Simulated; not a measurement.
# How the atoms sit in MgSnO₃

MgSnO₃ in the tetragonal space group I4/mcm, with a = 5.494 Å and c = 7.842 Å. Cell and atoms were relaxed with PBEsol.

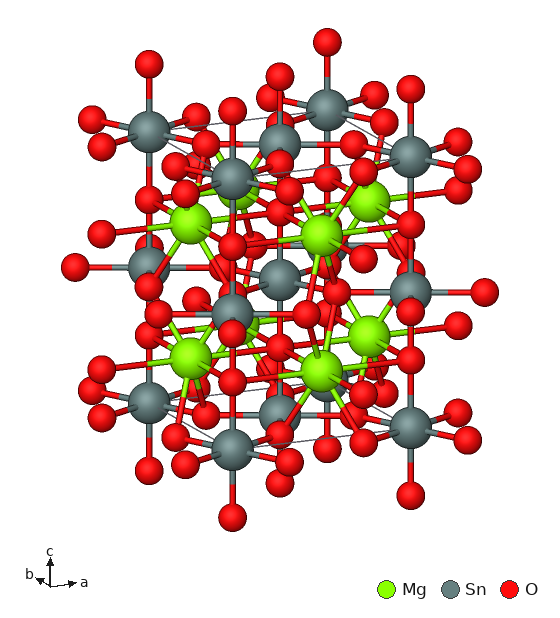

Atoms beyond the cell are drawn where they complete the neighbours of those inside.

## Questions

1. How many O atoms surround each Mg, and how far away?
2. How many O atoms surround each Sn, and how are they arranged?

## Answers

1. Eight O, four at 2.32 Å and four at 2.75 Å.
2. Six O, at the corners of an octahedron, 1.96–2.06 Å away.

This arrangement was built for the calculation; it isn't taken from a measured crystal.

Run time: 19 s on 8 threads of Arm Neoverse V2, shared host (cell relaxation, PBEsol, MgSnO3, 10 atoms, k-mesh 6×6×6, cutoff 420 eV).
